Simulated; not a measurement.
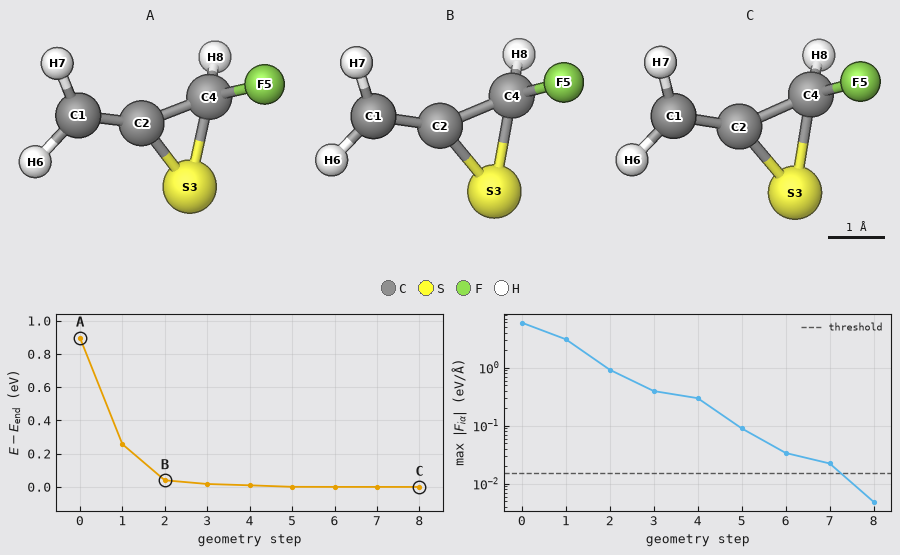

Frames of a relaxation of C$_{3}$H$_{3}$FS, marked on the history of the run. Style: ball-and-stick. Shown at a tilt.

The run was meant to prepare an end point of a later path (torsion) calculation, from a guessed geometry; whether the relaxed structure still is that end point isn't judged here.

All numbers below come from an electronic-structure code, RKS PBE/6-31G*. (no spin polarisation; force threshold 0.015 eV/Å; at most 40 steps)

Question: Describe the path.

Answer: The atom that moves furthest after the best rigid fit is S3 (0.18 Å). By element the largest moves are S 0.18 Å, H 0.12 Å, F 0.09 Å, C 0.09 Å. Near-neighbour distances that change, for instance: S3–C4 1.702 → 1.867 Å, C2–S3 1.632 → 1.767 Å, C2–C4 1.368 → 1.450 Å, C4–F5 1.439 → 1.365 Å. Bond angles that change, for instance: C1–C2–C4 152.4° → 146.0°, C2–C1–H7 124.9° → 119.9°, C1–C2–S3 139.1° → 143.8°. The energy falls by 0.899 eV in 8 geometry steps. The largest force component goes from 5.9 to 0.0049 eV/Å. The run took 21 s on 1 thread of Arm Neoverse V2, on a shared host, peak memory 0.15 GiB. From step 0 to 2: S3 moves most (0.14 Å), energy −0.859 eV. From step 2 to 8: F5 moves most (0.08 Å), energy −0.040 eV.
